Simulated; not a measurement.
# Electrostatic potential of Cl/Fe(110)

A slab of Cl/Fe(110) between vacuum on both sides (PBEsol, 7 × 7 k-points in the plane). The curve is the electrostatic potential energy of an electron, averaged over planes parallel to the surface; zero is the Fermi level.

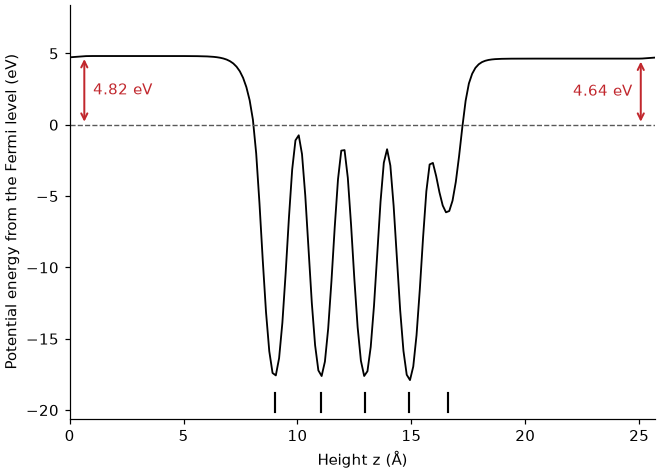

Away from the slab the potential is flat, and its height above the Fermi level is the work function: 4.64 eV on the upper face and 4.82 eV on the lower one. The difference of 0.18 eV is the step that the slab's dipole makes between its two sides. The ticks at the foot mark the five atomic layers, the adsorbate among them, 7.6 Å from the first to the last. There is one Cl atom to 11.6 Å² of surface. Cl sits on the upper face alone. The lower face is bare. Near the atoms the curve depends on how their cores are smoothed; only its flat parts count here. With so few layers the work function can still change by about a tenth of an eV as the slab grows.

Unless a measurement is named, the values are calculated.

Cost of the run (relaxation of atoms and DOS, PBEsol, spin-polarised, Fe8Cl, 18 atoms, k-mesh 7×7×1, cutoff 420 eV): 19 min of wall time on 4 threads of Arm Neoverse V1, shared host.
